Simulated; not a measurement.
# Geometry relaxation of CH$_{8}$Si$_{2}$ (part 1 of 2)

- system: CH$_{8}$Si$_{2}$
- method: RKS B3LYP-D4/def2-SVP

The input holds or restrains some coordinates. It belongs to a series of runs on one base structure; here: pulled along the bonds that form and break, towards end B. Figures and captions count atoms from 1; the log counts them from 0 in places.

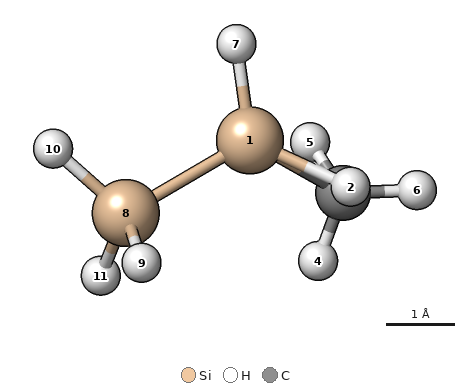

Figure 1. The input geometry (ball-and-stick view, seen at a tilt; atoms are numbered from 1 in the order of the input).

**Summary**

```tsv
quantity	value
outcome	converged under the restraints of the input
total energy	−16916.4396 eV
mean-field energy	−16916.1030 eV
largest force (length of the vector) at the end, held atoms and coordinates included	0.150 eV/Å
hardware	2 threads of Arm Neoverse V1, 24 GiB of memory available, shared host
wall time	28 s (CPU time 54 s)
peak memory	0.17 GiB
```

**The input**
```yaml
crystal:
  periodic: [false, false, false]
  atoms:
    - { symbol: Si, position_ang: [0.0, 0.0, 0.0] }
    - { symbol: H, position_ang: [0.7956, 0.0, 1.4569] }
    - { symbol: C, position_ang: [2.003, 0.0, 0.5226] }
    - { symbol: H, position_ang: [2.3507, -1.0463, 0.3944] }
    - { symbol: H, position_ang: [2.0515, 0.5276, -0.4528] }
    - { symbol: H, position_ang: [2.655, 0.5187, 1.2561] }
    - { symbol: H, position_ang: [-0.6877, 1.1914, -0.4862] }
    - { symbol: Si, position_ang: [-1.0456, -1.8115, -0.7393] }
    - { symbol: H, position_ang: [-1.7029, -2.4846, 0.3772] }
    - { symbol: H, position_ang: [-2.0454, -1.4265, -1.7311] }
    - { symbol: H, position_ang: [-0.0777, -2.7173, -1.3511] }
basis:
  gaussian: { orbitals: def2-SVP }
hamiltonian:
  xc: b3lyp
  dispersion: d4
relax:
  f_tol: 0.15
  max_steps: 25
  restrain:
    - { distance: [1, 2], at: 1.11, k: 30.0 }
    - { distance: [0, 1], at: 2.66, k: 30.0 }
    - { distance: [0, 2], at: 3.07, k: 30.0 }
```

Command:
```bash
dft run input.yaml --threads 2 --pin off --max-ram 3072MiB --backend cpu --events-out ev --progress --plain --runs-dir out
```

**Log**
```
The last accepted step is kept in [file] (removed where the run ends without a failure and the disk answers)
Engine: dft, aarch64-unknown-linux-gnu
Functional definition: B3LYP
  parameter a0 = 0.2
  parameter ax = 0.72
  parameter ac = 0.81
  exchange = (1 - a0 - ax)*slater_x + ax*b88_x + a0*exact_x
  correlation = (1 - ac)*vwn_rpa_c + ac*lyp_c
950 factors; integrals over basis functions are off by at most 3.6e-4 eV
mean field evaluation 1: about -16908.6453 eV, gradient 4.4e1 eV
mean field evaluation 2: about -16900.8152 eV, gradient 6.4e1 eV
mean field evaluation 4: about -16913.8495 eV, gradient 4.2e0 eV
mean field evaluation 8: about -16913.9275 eV, gradient 4.8e-2 eV
mean field -16913.92753137 eV, -621.5753721060 hartree, gradient 3.0e-5 eV, S^2 0.000000; 0 other end points of the search recorded, 0 dependent functions left out
the calculation of the forces begins
reference -16913.92780089 eV, -621.5753820107 hartree; 21, 21 occupied and 69, 69 virtual orbitals, 950 factors
relax step   1: F+E_penalty+E_count = -16914.25152349 eV  Δ(F+E_penalty+E_count) = +0.000e0 eV  max|allowed force component| = 2.986e0 eV/Å  E_restraint = 32.60322627 eV  max|allowed force component, restraints' pulls added| = 4.316e1 eV/Å  Δτ_max = 0.0000 Å  (24 SCF iters, accepted)
  distance H 1 - C 2 = 1.5267 Å
  distance Si 0 - H 1 = 1.6600 Å
  distance Si 0 - C 2 = 2.0701 Å
these checks for a lower state are left out or cut short: starts, cluster_reference, orbital_swaps, neighbouring_geometries, increment
950 factors; integrals over basis functions are off by at most 3.6e-4 eV
mean field evaluation 16: about -16912.5173 eV, gradient 1.1e1 eV
mean field -16913.01941485 eV, -621.5419994396 hartree, gradient 2.7e-5 eV, S^2 0.000000; 0 other end points of the search recorded, 0 dependent functions left out
[... from here on the field's lines of each further geometry are left out, up to the last ...]
relax step   2: F+E_penalty+E_count = -16913.38250992 eV  Δ(F+E_penalty+E_count) = +8.690e-1 eV  max|allowed force component| = 3.400e0 eV/Å  E_restraint = 18.50168010 eV  max|allowed force component, restraints' pulls added| = 3.115e1 eV/Å  Δτ_max = 0.1949 Å  (30 SCF iters, accepted)
relax step   3: F+E_penalty+E_count = -16912.59724092 eV  Δ(F+E_penalty+E_count) = +7.853e-1 eV  max|allowed force component| = 3.849e0 eV/Å  E_restraint = 8.15841515 eV  max|allowed force component, restraints' pulls added| = 2.020e1 eV/Å  Δτ_max = 0.1949 Å  (36 SCF iters, accepted)
relax step   4: F+E_penalty+E_count = -16912.75827405 eV  Δ(F+E_penalty+E_count) = -1.610e-1 eV  max|allowed force component| = 3.951e0 eV/Å  E_restraint = 1.94651720 eV  max|allowed force component, restraints' pulls added| = 9.915e0 eV/Å  Δτ_max = 0.1948 Å  (31 SCF iters, accepted)
relax step   5: F+E_penalty+E_count = -16913.77675569 eV  Δ(F+E_penalty+E_count) = -1.018e0 eV  max|allowed force component| = 1.903e0 eV/Å  E_restraint = 0.06821587 eV  max|allowed force component, restraints' pulls added| = 1.903e0 eV/Å  Δτ_max = 0.1945 Å  (29 SCF iters, accepted)
relax step   6: F+E_penalty+E_count = -16914.70023504 eV  Δ(F+E_penalty+E_count) = -9.235e-1 eV  max|allowed force component| = 2.371e0 eV/Å  E_restraint = 0.01103009 eV  max|allowed force component, restraints' pulls added| = 2.842e0 eV/Å  Δτ_max = 0.1966 Å  (30 SCF iters, accepted)
relax step   7: F+E_penalty+E_count = -16915.40750576 eV  Δ(F+E_penalty+E_count) = -7.073e-1 eV  max|allowed force component| = 1.751e0 eV/Å  E_restraint = 0.08515260 eV  max|allowed force component, restraints' pulls added| = 2.633e0 eV/Å  Δτ_max = 0.1905 Å  (29 SCF iters, accepted)
relax step   8: F+E_penalty+E_count = -16915.86137132 eV  Δ(F+E_penalty+E_count) = -4.539e-1 eV  max|allowed force component| = 1.753e0 eV/Å  E_restraint = 0.07694751 eV  max|allowed force component, restraints' pulls added| = 2.582e0 eV/Å  Δτ_max = 0.1948 Å  (27 SCF iters, accepted)
relax step   9: F+E_penalty+E_count = -16916.11423664 eV  Δ(F+E_penalty+E_count) = -2.529e-1 eV  max|allowed force component| = 1.272e0 eV/Å  E_restraint = 0.02741171 eV  max|allowed force component, restraints' pulls added| = 1.708e0 eV/Å  Δτ_max = 0.2000 Å  (27 SCF iters, accepted)
relax step  10: F+E_penalty+E_count = -16916.29886826 eV  Δ(F+E_penalty+E_count) = -1.846e-1 eV  max|allowed force component| = 7.413e-1 eV/Å  E_restraint = 0.01021579 eV  max|allowed force component, restraints' pulls added| = 1.178e0 eV/Å  Δτ_max = 0.2000 Å  (26 SCF iters, accepted)
relax step  11: F+E_penalty+E_count = -16916.39711943 eV  Δ(F+E_penalty+E_count) = -9.825e-2 eV  max|allowed force component| = 2.237e-1 eV/Å  E_restraint = 0.00039611 eV  max|allowed force component, restraints' pulls added| = 2.988e-1 eV/Å  Δτ_max = 0.1997 Å  (24 SCF iters, accepted)
relax step  12: F+E_penalty+E_count = -16916.40657242 eV  Δ(F+E_penalty+E_count) = -9.453e-3 eV  max|allowed force component| = 2.252e-1 eV/Å  E_restraint = 0.00021171 eV  max|allowed force component, restraints' pulls added| = 2.252e-1 eV/Å  Δτ_max = 0.1998 Å  (26 SCF iters, accepted)
relax step  13: F+E_penalty+E_count = -16916.43096452 eV  Δ(F+E_penalty+E_count) = -2.439e-2 eV  max|allowed force component| = 2.184e-1 eV/Å  E_restraint = 0.00020476 eV  max|allowed force component, restraints' pulls added| = 2.184e-1 eV/Å  Δτ_max = 0.2000 Å  (26 SCF iters, accepted)
the calculation of the forces begins
reference -16916.10296259 eV, -621.6553177287 hartree; 21, 21 occupied and 69, 69 virtual orbitals, 950 factors
relax step  14: F+E_penalty+E_count = -16916.43936898 eV  Δ(F+E_penalty+E_count) = -8.404e-3 eV  max|allowed force component| = 1.273e-1 eV/Å  E_restraint = 0.00025240 eV  max|allowed force component, restraints' pulls added| = 1.087e-1 eV/Å  Δτ_max = 0.0867 Å  (24 SCF iters, accepted)
  distance H 1 - C 2 = 1.1061 Å
  distance Si 0 - H 1 = 2.6597 Å
  distance Si 0 - C 2 = 3.0688 Å
```

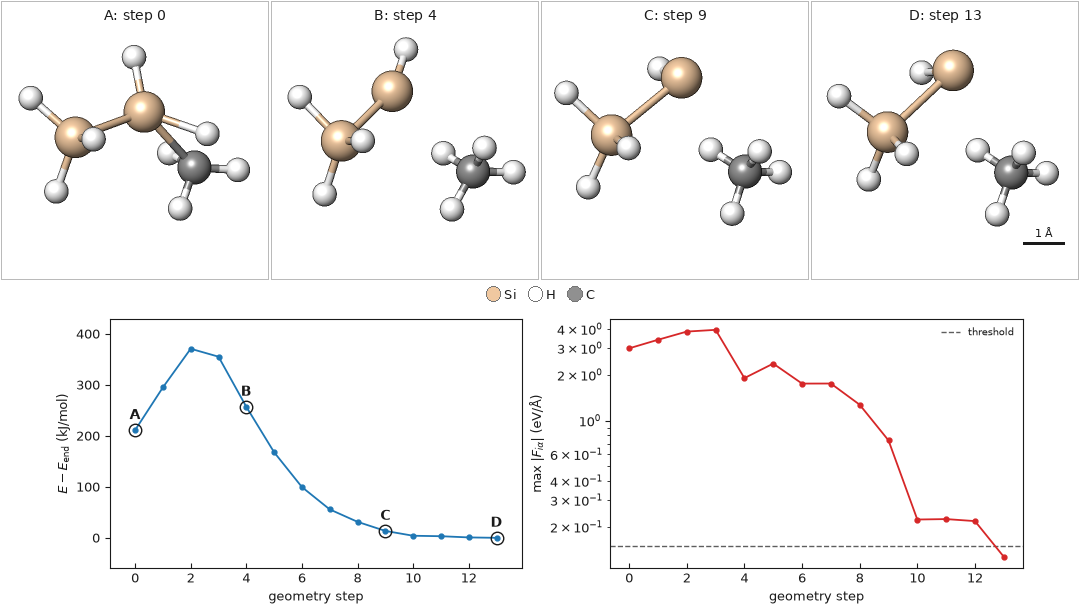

Figure 2. Frames of the restrained relaxation (ball-and-stick view, seen at a tilt) above the curves, on which the letters mark them (the first geometry is step 0 here and step 1 in the log).

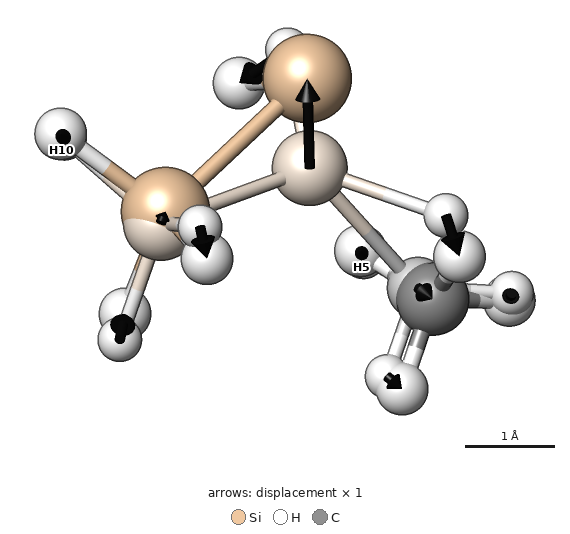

Figure 3. Start (faint) and end (solid) with the displacements as black arrows, at true length (ball-and-stick view, seen at a tilt). The two geometries are laid on each other by the best rigid fit. Si1 moves most after the best rigid fit: 1.06 Å. By element the largest moves are Si 1.06 Å, H 0.84 Å, C 0.28 Å. Among the contacts that change: Si1–H2 1.660 → 2.660 Å, Si1–C3 2.070 → 3.069 Å, H2–C3 1.527 → 1.106 Å, Si1–Si8 2.218 → 2.404 Å. New bonds form: H2–C3 (1.53 → 1.11 Å). Bonds break: Si1–C3 (2.07 → 3.07 Å), Si1–H2 (1.66 → 2.66 Å). Among the angles that change: H7–Si1–Si8 109.5° → 89.3°, Si1–Si8–H11 109.5° → 118.1°, Si1–Si8–H10 109.5° → 103.6°. The energy falls by 211.1 kJ/mol in 13 geometry steps. Largest force component: 3 eV/Å at the start, 0.13 eV/Å at the end. (Atoms are counted from 1 in the order of the input.)

```
950 factors; integrals over basis functions are off by at most 5.4e-4 eV
mean field -16916.10268548 eV, -621.6553075450 hartree, gradient 5.0e-5 eV, S^2 0.000000; 1 other end points of the search recorded, 0 dependent functions left out
the calculation of the forces begins
reference -16916.10296259 eV, -621.6553177287 hartree; 21, 21 occupied and 69, 69 virtual orbitals, 950 factors
Total energy: -16916.43964609 eV, -621.6676906192 hartree
Atom 0 at    -0.896240     0.555345     0.110346 Å, force     0.081226    -0.029886    -0.081898 eV/Å
Atom 1 at     1.219890    -0.202827     1.531973 Å, force     0.086257     0.001334    -0.084306 eV/Å
Atom 2 at     2.023488    -0.114144     0.777126 Å, force    -0.127340    -0.016769     0.078349 eV/Å
Atom 3 at     2.463167    -1.106074     0.604925 Å, force    -0.004046    -0.002600     0.006218 eV/Å
Atom 4 at     1.646540     0.269132    -0.186378 Å, force    -0.000517     0.014627    -0.007455 eV/Å
Atom 5 at     2.779262     0.586213     1.158368 Å, force    -0.002568     0.000778    -0.005157 eV/Å
Atom 6 at    -0.332714     0.999508    -1.244471 Å, force     0.007719     0.050746     0.008333 eV/Å
Atom 7 at    -1.062219    -1.691054    -0.730045 Å, force    -0.078833     0.013448     0.108722 eV/Å
Atom 8 at    -1.328980    -2.667022     0.368927 Å, force    -0.009731    -0.068209    -0.006068 eV/Å
Atom 9 at    -2.289177    -1.653440    -1.599480 Å, force     0.032883    -0.020256     0.000373 eV/Å
Atom 10 at     0.073483    -2.224137    -1.544590 Å, force     0.014949     0.056788    -0.017111 eV/Å
Dipole moment:     0.236856     0.053184     0.052236 e Å
```

**Trajectory as extended XYZ (Å, eV, eV/Å), 14 frames, from step=1 to step=14**
```
11
Properties=species:S:1:pos:R:3:forces:R:3 step=1 energy=-16914.25152
Si    0.0000    0.0000    0.0000    0.2459   0.2507   2.9863
H     0.7956    0.0000    1.4569   -2.3323   0.1466  -0.4475
C     2.0030    0.0000    0.5226    1.2507  -0.1279  -2.9186
H     2.3507   -1.0463    0.3944   -0.0967   0.3977  -0.0934
H     2.0515    0.5276   -0.4528    1.5875  -0.0884   0.3856
H     2.6550    0.5187    1.2561   -1.0253   0.0409   0.1859
H    -0.6877    1.1914   -0.4862    0.5091   0.8782   0.0193
Si   -1.0456   -1.8115   -0.7393    0.3327  -0.6629   0.2893
H    -1.7029   -2.4846    0.3772   -0.3893  -0.5207   0.3263
H    -2.0454   -1.4265   -1.7311   -0.3825   0.3127  -0.3956
H    -0.0777   -2.7173   -1.3511    0.3004  -0.6269  -0.3376
```
